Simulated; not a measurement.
**The 1T-SnF2 monolayer between two gates**

Wanted: Fermi level and gate voltage of the 1T-SnF2 monolayer as it is charged.

Program: an electronic-structure code. Level of theory: plane-wave DFT, LDA, built-in PAW. Results are calculated unless marked as measured.

### 1. The starting structure

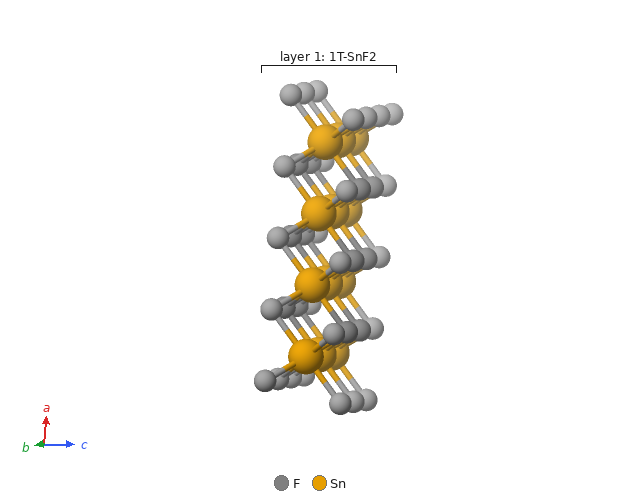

The cell as given, from the side, with the c axis across the page (fluorine grey, tin orange). 3×2×1 cells are drawn. Some periodic images of atoms are drawn too.

The cell holds 3 atoms: 2 F and 1 Sn. Cell: a = 2.659 Å, b = 2.659 Å, c = 35.575 Å, α = 90.0°, β = 90.0°, γ = 120.0°. Vacuum lies along c.

### 2. Relaxing the slab

The starting cell is a guess, so the in-plane lattice and the atoms are relaxed first, with the slab cut off from its images along the normal.

Contents of input.yaml:

```yaml
crystal:
  lattice:
    - [2.658653, 0.0, 0.0]
    - [-1.3293265, 2.3024610378, 0.0]
    - [0.0, 0.0, 35.5749637281]
  atoms:
    - { symbol: F, position: [0.6666666667, 0.3333333333, 0.4680257759] }
    - { symbol: Sn, position: [0.0, 0.0, 0.5] }
    - { symbol: F, position: [0.3333333333, 0.6666666667, 0.5319742241] }
  periodic: [true, true, false]
kpoints:
  mp_grid: { grid: [12, 12, 1] }
hamiltonian:
  xc: lda
scf:
  occupations: { method: fermi_dirac, width: 0.05 }
  convergence: { dr2_threshold: 1.0e-09 }
relax:
  f_tol: 0.004
  max_steps: 90
  cell: {}
output:
  write_potential: true
  write_density: true
  volumetric_format: npy
```

Started as:

```console
dft run input.yaml --threads 4 --pin off --max-ram 6144MiB --backend cpu --events-out ev --progress --plain --runs-dir out
```

Numbers of over 12 decimals in the logs are rounded to 6 here.

What it wrote:

```text
Warning: relax.cell: scf.convergence.dr2_threshold = 1e-9 eV is looser than the 1.99104382752e-10 eV advised for a relaxation that steers and ends on the stress (1e-10 eV for each atom of the cell: 3, times the square of relax.cell.stress_2d_tol = 0.05 N/m over 12.3 Å (the atoms' height at the walk's start and 5 Å past either face), 4.073e-2 GPa, over a crystal's default 0.05). What an SCF threshold leaves in a stress goes as its square root, and in the free energy as the threshold itself, and one threshold admits the most on a small cell: [figures from the program's tests cut] Set scf.convergence.dr2_threshold to 1.99104382752e-10 eV or tighter. [rest of the remark cut]
Engine: dft, x86_64-unknown-linux-gnu
Pseudopotentials: kind: paw
Pseudopotential: F, paw, valence charge 7, recommended cutoff 420 eV (normal), F.paw
Pseudopotential: Sn, paw, valence charge 14, recommended cutoff 420 eV (normal), Sn.paw
Functional definition: SPW92
  exchange = slater_x
  correlation = pw_c
Crystal: 3 atoms, lattice volume = 217.770 Å³
Basis set: ecut = 420 eV, 4349 PW (Γ)
Bands: 18, of which v1, the nominal top of the filled ones, is band 14 counted from 1 (13 counted from 0)
Symmetry: 12 space group operations
Space group: P-3m1 (ITA 164), of the structure as read, at distance tolerance 6.0e-5 Å
k-points: 19 of 144
Non-local potential: F, projectors of the file, l = 0: 2, l = 1: 2, l = 2: 1
Non-local potential: Sn, projectors of the file, l = 0: 2, l = 1: 2, l = 2: 2, l = 3: 2
PAW form: soft (Blöchl's): semilocal exchange-correlation on the pseudo side does not see the compensation charge
PAW frozen core: F, regenerated for the run's functional, and the local potential with it (the file was generated under x = pbe(κ = 0.804, μ = 0.219515), c = pbe(β = 0.066725))
PAW frozen core: Sn, regenerated for the run's functional, and the local potential with it (the file was generated under x = pbe(κ = 0.804, μ = 0.219515), c = pbe(β = 0.066725))
PAW one-centre angular grid: F, 110 points (default); XC on 64 Gauss nodes
PAW one-centre angular grid: Sn, 590 points (default); XC on 64 Gauss nodes
Initial density: superposition of atomic densities (neutral atoms: chi_scale 0, normalization atom), corrected by the library's trained network
Initial wavefunctions: pseudopotential atomic-orbital guess
Functional: x = slater, c = lda
SCF iter   1: F=—  HF=-7457.355908 eV  |F-HF|=—  |Δ(HF+E_count)|=         —  Δρ=6.46e-3  dr2=1.92e-1  ethr=1.77e-3  ⟨swp⟩=15.7  Hψ=8617  notcnv=0  defer=4
automatic band count: the SCF goes on with 22 bands, as 18 were too few: the levels above may hold too much charge
preconditioner: auto → LDOS  [metal: Δε(μ)=0.057 eV  Ē_g=22.686 eV  σ=0.050 eV  W_gap=0.27  n_scr=20 (ndim 8)  ℏωp=13.3 eV  f_vac=0.853  D(μ)=1.06/eV (n_scr^D=10)  β→1.0]
SCF iter   2: F=—  HF=-7457.338136 eV  |F-HF|=—  |Δ(HF+E_count)|=   1.78e-2  Δρ=3.75e-3  dr2=3.62e-2  ethr=6.85e-4  ⟨swp⟩=5.6  Hψ=1339  notcnv=0  defer=31
SCF iter   3: F=—  HF=-7457.326275 eV  |F-HF|=—  |Δ(HF+E_count)|=   1.19e-2  Δρ=1.28e-3  dr2=3.11e-3  ethr=1.29e-4  ⟨swp⟩=6.2  Hψ=1756  notcnv=0  defer=38
SCF iter   4: F=—  HF=-7457.325701 eV  |F-HF|=—  |Δ(HF+E_count)|=   5.74e-4  Δρ=3.38e-4  dr2=9.89e-4  ethr=1.11e-5  ⟨swp⟩=4.2  Hψ=1090  notcnv=0  defer=38
SCF iter   5: F=—  HF=-7457.325379 eV  |F-HF|=—  |Δ(HF+E_count)|=   3.22e-4  Δρ=1.18e-4  dr2=9.77e-5  ethr=3.53e-6  ⟨swp⟩=3.4  Hψ=878  notcnv=0  defer=38
SCF iter   6: F=—  HF=-7457.325407 eV  |F-HF|=—  |Δ(HF+E_count)|=   2.81e-5  Δρ=2.21e-5  dr2=2.71e-6  ethr=3.49e-7  ⟨swp⟩=4.1  Hψ=992  notcnv=0  defer=37
SCF iter   7: F=—  HF=-7457.325451 eV  |F-HF|=—  |Δ(HF+E_count)|=   4.38e-5  Δρ=9.53e-6  dr2=1.31e-7  ethr=9.68e-9  ⟨swp⟩=4.2  Hψ=1051  notcnv=0  defer=39
SCF iter   8: F=—  HF=-7457.325451 eV  |F-HF|=—  |Δ(HF+E_count)|=   1.17e-7  Δρ=1.97e-6  dr2=1.27e-8  ethr=4.69e-10  ⟨swp⟩=3.8  Hψ=896  notcnv=0  defer=38
SCF iter   9: F=—  HF=-7457.325451 eV  |F-HF|=—  |Δ(HF+E_count)|=   3.05e-8  Δρ=6.17e-7  dr2=1.09e-9  ethr=4.53e-11  ⟨swp⟩=3.9  Hψ=916  notcnv=0  defer=38
SCF iter  10: F=-7457.325451 eV  HF=-7457.325451 eV  |F-HF|=4.37e-11  |Δ(HF+E_count)|=   2.37e-9  Δρ=8.16e-8  dr2=1.22e-11  ethr=3.57e-12  ⟨swp⟩=14.3  Hψ=3081  notcnv=0
SCF 1 converged in 10 iterations: F = -7457.325451 eV  dr2 = 1.22e-11
  greatest PAW one-centre occupation: 1.001 electrons in one spin orbital (limit 2), on the Sn atom at site 1 (counted from 0), in its partial waves of l = 2
relax step   1: F+E_penalty+E_count = -7457.32545066 eV  Δ(F+E_penalty+E_count) = +0.000e0 eV  max|allowed force component| = 1.465e1 eV/Å  Δτ_max = 0.0000 Å  P = +88.190 N/m  Ω = 217.770 Å³  fix = [c, alpha, beta]  reactions: c +0.000 N/m  (10 SCF iters, accepted)
Crystal: 3 atoms, lattice volume = 225.636 Å³
Basis set: ecut = 420 eV, 4469 PW (Γ)
Bands: 22, of which v1, the nominal top of the filled ones, is band 14 counted from 1 (13 counted from 0)
Initial density: handed on by an earlier stage of this run
Initial wavefunctions: those handed on with the density
iter 1 solved again at ethr=1.51e-3 eV; its pass at ethr=3.10e-3 eV (dr2=4.24e-1 eV) is discarded
SCF iter   1: F=—  HF=-7462.728607 eV  |F-HF|=—  |Δ(HF+E_count)|=         —  Δρ=1.58e-2  dr2=4.26e-1  ethr=1.51e-3  ⟨swp⟩=2.2  Hψ=3632  notcnv=0
preconditioner: auto → LDOS  [insulator: Δε(μ)=0.164 eV  Ē_g=22.611 eV  σ=0.050 eV  W_gap=0.67  n_scr=20 (ndim 8)  ℏωp=13.1 eV  f_vac=0.840  D(μ)=0.83/eV (n_scr^D=8)  ε∞_Penn≈1.3  β→1.0]
SCF iter   2: F=—  HF=-7462.613249 eV  |F-HF|=—  |Δ(HF+E_count)|=   1.15e-1  Δρ=6.78e-3  dr2=5.76e-2  ethr=1.51e-3  ⟨swp⟩=5.2  Hψ=1244  notcnv=0  defer=2
SCF iter   3: F=—  HF=-7462.589065 eV  |F-HF|=—  |Δ(HF+E_count)|=   2.42e-2  Δρ=1.00e-3  dr2=2.35e-3  ethr=2.06e-4  ⟨swp⟩=4.1  Hψ=1210  notcnv=0  defer=36
SCF iter   4: F=—  HF=-7462.589026 eV  |F-HF|=—  |Δ(HF+E_count)|=   3.95e-5  Δρ=6.91e-4  dr2=6.89e-4  ethr=8.38e-6  ⟨swp⟩=3.3  Hψ=997  notcnv=0  defer=38
SCF iter   5: F=—  HF=-7462.588836 eV  |F-HF|=—  |Δ(HF+E_count)|=   1.89e-4  Δρ=7.12e-5  dr2=6.14e-6  ethr=2.46e-6  ⟨swp⟩=3.6  Hψ=913  notcnv=0  defer=38
SCF iter   6: F=—  HF=-7462.588850 eV  |F-HF|=—  |Δ(HF+E_count)|=   1.41e-5  Δρ=1.46e-5  dr2=2.73e-7  ethr=2.19e-8  ⟨swp⟩=4.2  Hψ=1071  notcnv=0  defer=38
SCF iter   7: F=—  HF=-7462.588879 eV  |F-HF|=—  |Δ(HF+E_count)|=   2.84e-5  Δρ=3.89e-6  dr2=2.15e-8  ethr=9.75e-10  ⟨swp⟩=3.4  Hψ=911  notcnv=0  defer=38
SCF iter   8: F=-7462.588879 eV  HF=-7462.588879 eV  |F-HF|=1.08e-8  |Δ(HF+E_count)|=   8.80e-9  Δρ=4.52e-7  dr2=2.18e-10  ethr=3.57e-12  ⟨swp⟩=12.7  Hψ=4023  notcnv=0
[...]
relax step  17: F+E_penalty+E_count = -7467.33766949 eV  Δ(F+E_penalty+E_count) = -3.885e-2 eV  max|allowed force component| = 2.852e-2 eV/Å  Δτ_max = 0.1088 Å  P = +0.228 N/m  Ω = 429.399 Å³  energy of the carried Pulay correction = -5.423e-2 eV  fix = [c, alpha, beta]  reactions: c +0.000 N/m  (8 SCF iters, accepted)
relax step  18: F+E_penalty+E_count = -7467.33193688 eV  Δ(F+E_penalty+E_count) = +5.733e-3 eV  max|allowed force component| = 8.762e-3 eV/Å  Δτ_max = 0.0255 Å  P = -0.166 N/m  Ω = 434.753 Å³  energy of the carried Pulay correction = -6.122e-2 eV  fix = [c, alpha, beta]  reactions: c -0.000 N/m  (7 SCF iters, accepted)
relax step  19: F+E_penalty+E_count = -7467.33375645 eV  Δ(F+E_penalty+E_count) = -1.820e-3 eV  max|allowed force component| = 1.233e-3 eV/Å  Δτ_max = 0.0023 Å  P = -0.007 N/m  Ω = 433.483 Å³  energy of the carried Pulay correction = -5.957e-2 eV  fix = [c, alpha, beta]  reactions: c -0.000 N/m  (6 SCF iters, accepted)
relax step  20: F+E_penalty+E_count = -7467.41800162 eV  Δ(F+E_penalty+E_count) = -8.425e-2 eV  max|allowed force component| = 4.269e-3 eV/Å  Δτ_max = 0.0000 Å  P = +0.748 N/m  Ω = 433.483 Å³  fix = [c, alpha, beta]  reactions: c +0.000 N/m  stress off target by 7.48e-1 N/m on what of the cell is left free  SCF on the basis re-selected at this cell (its energy is not comparable with the rows above)  (7 SCF iters)
relax step  21: F+E_penalty+E_count = -7467.42107397 eV  Δ(F+E_penalty+E_count) = -3.072e-3 eV  max|allowed force component| = 1.799e-3 eV/Å  Δτ_max = 0.0287 Å  P = +0.318 N/m  Ω = 440.844 Å³  energy of the carried Pulay correction = -3.986e-3 eV  fix = [c, alpha, beta]  reactions: c +0.000 N/m  (7 SCF iters, accepted)
relax step  22: F+E_penalty+E_count = -7467.41903505 eV  Δ(F+E_penalty+E_count) = +2.039e-3 eV  max|allowed force component| = 8.914e-3 eV/Å  Δτ_max = 0.0200 Å  P = -0.063 N/m  Ω = 446.681 Å³  energy of the carried Pulay correction = -7.542e-3 eV  fix = [c, alpha, beta]  reactions: c -0.000 N/m  (7 SCF iters, accepted)
relax step  23: F+E_penalty+E_count = -7467.41928682 eV  Δ(F+E_penalty+E_count) = -2.518e-4 eV  max|allowed force component| = 7.360e-3 eV/Å  Δτ_max = 0.0032 Å  P = +0.029 N/m  Ω = 446.312 Å³  energy of the carried Pulay correction = -7.307e-3 eV  fix = [c, alpha, beta]  reactions: c +0.000 N/m  (6 SCF iters, accepted)
relax step  24: F+E_penalty+E_count = -7467.41931607 eV  Δ(F+E_penalty+E_count) = -2.925e-5 eV  max|allowed force component| = 1.432e-4 eV/Å  Δτ_max = 0.0021 Å  P = -0.001 N/m  Ω = 446.290 Å³  energy of the carried Pulay correction = -7.293e-3 eV  fix = [c, alpha, beta]  reactions: c -0.000 N/m  (5 SCF iters, accepted)
iter 1 solved again at ethr=4.53e-7 eV; its pass at ethr=3.10e-3 eV (dr2=1.27e-4 eV) is discarded
SCF iter   1: F=—  HF=-7467.426770 eV  |F-HF|=—  |Δ(HF+E_count)|=         —  Δρ=1.33e-4  dr2=1.18e-5  ethr=4.53e-7  ⟨swp⟩=4.4  Hψ=4424  notcnv=0
preconditioner: auto → Resta (q_TF=auto, 1.720 Å⁻¹)  ε∞=1.2  [insulator: Δε(μ)=2.121 eV  Ē_g=19.215 eV  σ=0.050 eV  W_gap=1.00  n_scr=18 (ndim 8)  ℏωp=9.3 eV  f_vac=0.862  D(μ)=0.00/eV (n_scr^D=0)  ε∞_Penn≈1.2  vacuum switching on, ρ_ref=2.7e-2 e/Å³]
SCF iter   2: F=—  HF=-7467.426927 eV  |F-HF|=—  |Δ(HF+E_count)|=   1.57e-4  Δρ=5.89e-5  dr2=5.74e-6  ethr=4.22e-8  ⟨swp⟩=2.9  Hψ=725  notcnv=0
SCF iter   3: F=—  HF=-7467.426990 eV  |F-HF|=—  |Δ(HF+E_count)|=   6.27e-5  Δρ=3.60e-5  dr2=1.23e-6  ethr=2.05e-8  ⟨swp⟩=3.0  Hψ=654  notcnv=0
SCF iter   4: F=—  HF=-7467.427059 eV  |F-HF|=—  |Δ(HF+E_count)|=   6.88e-5  Δρ=2.19e-6  dr2=5.95e-9  ethr=4.38e-9  ⟨swp⟩=2.8  Hψ=688  notcnv=0
SCF iter   5: F=-7467.427060 eV  HF=-7467.427060 eV  |F-HF|=2.77e-8  |Δ(HF+E_count)|=   8.99e-7  Δρ=3.30e-7  dr2=2.46e-10  ethr=3.57e-12  ⟨swp⟩=21.0  Hψ=3865  notcnv=0
SCF 25 converged in 5 iterations: F = -7467.427060 eV  dr2 = 2.46e-10
relax step  25: F+E_penalty+E_count = -7467.42705985 eV  Δ(F+E_penalty+E_count) = -7.744e-3 eV  max|allowed force component| = 9.187e-4 eV/Å  Δτ_max = 0.0000 Å  P = +0.040 N/m  Ω = 446.290 Å³  fix = [c, alpha, beta]  reactions: c +0.000 N/m  stress off target by 3.99e-2 N/m on what of the cell is left free  SCF on the basis re-selected at this cell (its energy is not comparable with the rows above)  (5 SCF iters)
basis re-selected at this cell: Δ(F+E_penalty+E_count) = -7.744e-3 eV, ΔP = +0.041 N/m vs the last step (what re-selecting the basis moved, of the pressure what is left beyond the Pulay correction that the steps carried, after the strain that the cell walked since its last selection, with what the two solves' SCF thresholds leave and, on support functions, any second-order correction that the steps lacked; it is no m [...]
WARN: The output density's exchange-correlation potential varies sharply where the density is thin. Do not read a vacuum level from v_tot or v_xc, or from such a field of the output density. On a cell that repeats whose density bears no net charge and no dipole along the vacuum's axis use v_es (v_loc + v_h of the components); under efield.dipole_correction with no amplitude use v_es + v_field, which holds any externa [...]
SCF converged after 5 iterations
Free energy (F): -7467.427060 eV
Harris-Foulkes:  -7467.427060 eV  (|F-HF|=2.77e-8)
Internal energy: -7467.427060 eV  (E = F + TS)
E sigma→0 (E₀):  -7467.427060 eV
Fermi energy:    -4.951115 eV
--- Per-component energies (eV) ---
  E_band       = -517.624188
  E_kinetic    = 595.134683
  E_local      = -47179.476554  (includes V_loc(G=0)·N_el)
  E_nonlocal   = 122.456563
  E_hartree    = 23361.906083
  E_xc         = -535.706873
  E_vxc        = -300.852065  (∫ρ·V_xc dr)
  E_paw        = -4363.430488  (= ΣΔE_a)
  E_vpaw       = -478.701847  (= ΣTr[D̂ρ^β])
  E_aug_tail   = 0.004045  (compensation charges beyond the density's cutoff)
  E_ewald      = 20531.034079
  E_core_change = 0.651402  (= ΣΔE_core)
  E_smearing   = -0.000000  (= −TS)
  E_closure    = -0.000000  (closes the sum)
  Σ components = -7467.427060   (vs F -7467.427060, Δ=0.00e0)
--- Forces (eV/Å), atoms counted from 1 ---
  atom   1  F      0.00000000     0.00000000     0.00091874
  atom   2  Sn    -0.00000000    -0.00000000     0.00000000
  atom   3  F      0.00000000    -0.00000000    -0.00091874
  max |Σ_I F_I| component: 4.21e-30 eV/Å
--- 2D stress c σ (N/m, compression-positive) ---
        0.039850       0.000000      -0.000000
        0.000000       0.039850       0.000000
       -0.000000       0.000000       0.000000
  P = ½ c Tr σ = 0.0399 N/m
--- Band table (eV; the first three rows and the last of 19) ---
  k-point 0: bands = [... 10 lower, -10.1254, -10.1254, -9.5745, -8.4259, -3.9198, -0.3648 (-0.3652°), -0.0641 (-0.0791°?), 0.1822, ... 4 higher]
  k-point 1: bands = [... 10 lower, -9.9994, -9.9722, -9.5244, -8.2545, -3.8188, -0.3873 (-0.3874°), 0.0311 (0.0163°?), 0.1427 (0.0919°?), ... 4 higher]
  k-point 2: bands = [... 10 lower, -9.9219, -9.8476, -9.4462, -7.8224, -3.5423, -0.7221 (-0.7221°), 0.2070 (0.2044°), 0.3155 (0.3015°?), ... 4 higher]
  k-point 18: bands = [... 10 lower, -10.3029, -9.3924, -9.3924, -6.0403, -1.7720, -0.7852, -0.7852, 2.8346 (2.8346°), ... 4 higher]
  ° read free of the cell's end (the report's vacuum.weakly_bound_levels)
  °? not known for the slab's own: over its row's bound_up_to_ev there, or no deeper under its free states than its continued_xc_part_ev in size
--- Relaxed structure (21 steps of the walk, 21 accepted, 4 SCFs on fresh bases) ---
  F+E_penalty+E_count = -7467.42705985 eV   max|allowed force component| = 9.187e-4 eV/Å   (the final SCF, on the basis selected at the relaxed cell)
  cell:  # Å, volume = 446.2904 Å³
    - [3.806021, 0.0, 0]
    - [-1.903011, 3.296111, 0]
    - [0, 0, 35.5749637281]
  atoms:
    - { symbol: F, position: [0.666667, 0.333333, 0.474146] }
    - { symbol: Sn, position: [0, 0, 0.5] }
    - { symbol: F, position: [0.333333, 0.666667, 0.525854] }
```

Wall time 35 s (4 threads of AMD EPYC 7B13 (Zen 3), shared host); peak memory 0.74 GiB; 2.1 min of CPU time.

The steps of the relaxation (22 of 25):

| step | energy less that of the first step (eV) | largest force component (eV/Å) | volume (Å³) |
| --- | --- | --- | --- |
| 1 | 0.0000 | 14.6542 | 217.77 |
| 2 | -5.2634 | 7.4866 | 225.64 |
| 3 | -7.4585 | 2.0069 | 233.05 |
| 4 | -8.1774 | 0.7305 | 255.68 |
| 6 | -8.5235 | 0.1391 | 295.91 |
| 7 | -8.5285 | 0.0462 | 293.30 |
| 8 | -8.5285 | 0.0033 | 293.62 |
| 9* | -9.0155 | 0.0098 | 293.62 |
| 10 | -9.3149 | 0.0841 | 319.45 |
| 11 | -9.5018 | 0.1742 | 345.70 |
| 12 | -9.5616 | 0.1737 | 372.99 |
| 14 | -9.5630 | 0.0027 | 376.28 |
| 15* | -9.8620 | 0.0004 | 376.28 |
| 16 | -9.9734 | 0.0099 | 400.17 |
| 17 | -10.0122 | 0.0285 | 429.40 |
| 18 | -10.0065 | 0.0088 | 434.75 |
| 19 | -10.0083 | 0.0012 | 433.48 |
| 20* | -10.0926 | 0.0043 | 433.48 |
| 22 | -10.0936 | 0.0089 | 446.68 |
| 23 | -10.0938 | 0.0074 | 446.31 |
| 24 | -10.0939 | 0.0001 | 446.29 |
| 25* | -10.1016 | 0.0009 | 446.29 |

Relaxation steps marked * repeat the geometry before them on a plane-wave basis chosen anew for their cell, so energy and pressure can jump there. Other such steps can lie between the rows shown.

Forces are held to the 12 operations that the run works with; a distortion that breaks them can't arise in this run.

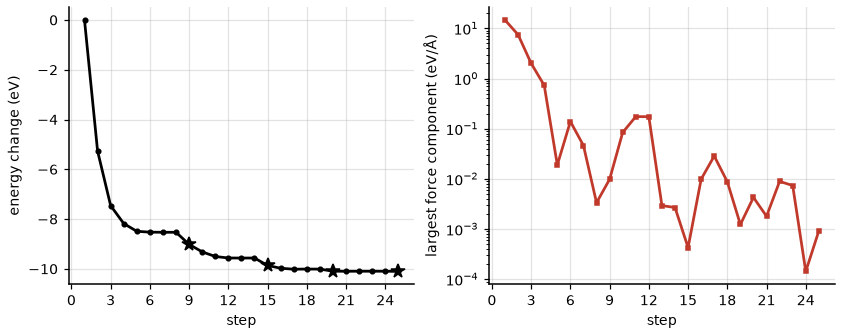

Energy and largest force along the relaxation. Stars mark steps on a basis chosen anew.

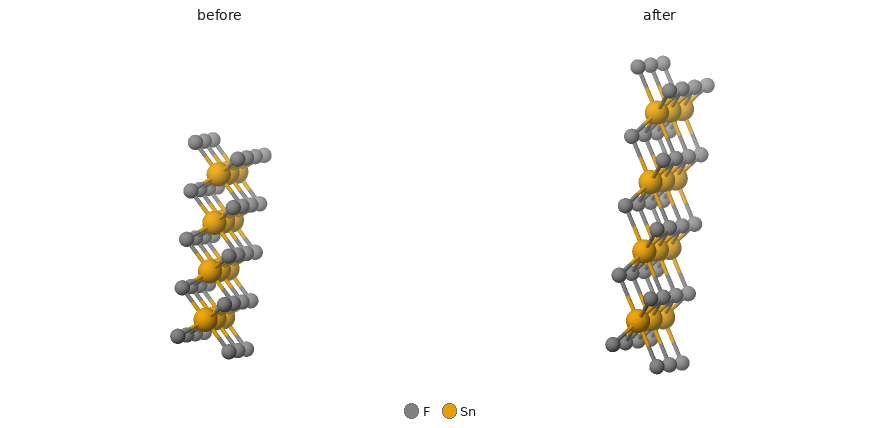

Before and after, at one scale.

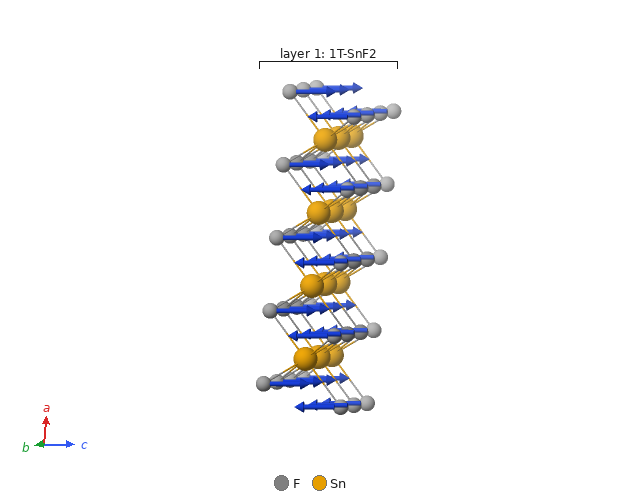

Displacements in the relaxation, exaggerated, measured against the changing cell; the longest in the cell stands for 0.22 Å. 3×2×1 cells are drawn. Some periodic images of atoms are drawn too.

| cell as run | before | after | change |
| --- | --- | --- | --- |
| a (Å) | 2.659 | 3.806 | +43.2 % |
| b (Å) | 2.659 | 3.806 | +43.2 % |

The atoms that moved most (Å, along periodic axes as changes of fractional coordinates times the final cell, across vacuum about the mean position):

| atom | dx | dy | dz | length |
| --- | --- | --- | --- | --- |
| F3 | 0.000 | 0.000 | -0.218 | 0.218 |
| F1 | 0.000 | 0.000 | 0.218 | 0.218 |

Final coordinates:

```xyz
3
Lattice="3.8060 0.0000 0.0000 -1.9030 3.2961 0.0000 0.0000 0.0000 35.5750" Properties=species:S:1:pos:R:3
F     1.9030    1.0987   16.8677
Sn    0.0000    0.0000   17.7875
F     0.0000    2.1974   18.7072
```

Numbers from this step:

```
gap on the k-mesh : 2.120 eV
```

The lattice constant a goes from 2.659 to 3.806 Å.

(Part 1 of 4 ends here.)

[Logs are printed without paths, hosts, clocks, repeated set-up lines and the standing remarks that a program may print on its own settings, such as how far it seeks lower states.]

[Hosts, paths, dates, database ids (printed as entryN), source tags and the programs' standing remarks are cut or masked in the printed files.]

[Maps of the electrostatic potential energy from the program leave out the sawtooth potential of an applied field or a dipole correction, so their vacuum need not be flat; planar profiles and work functions include it.]
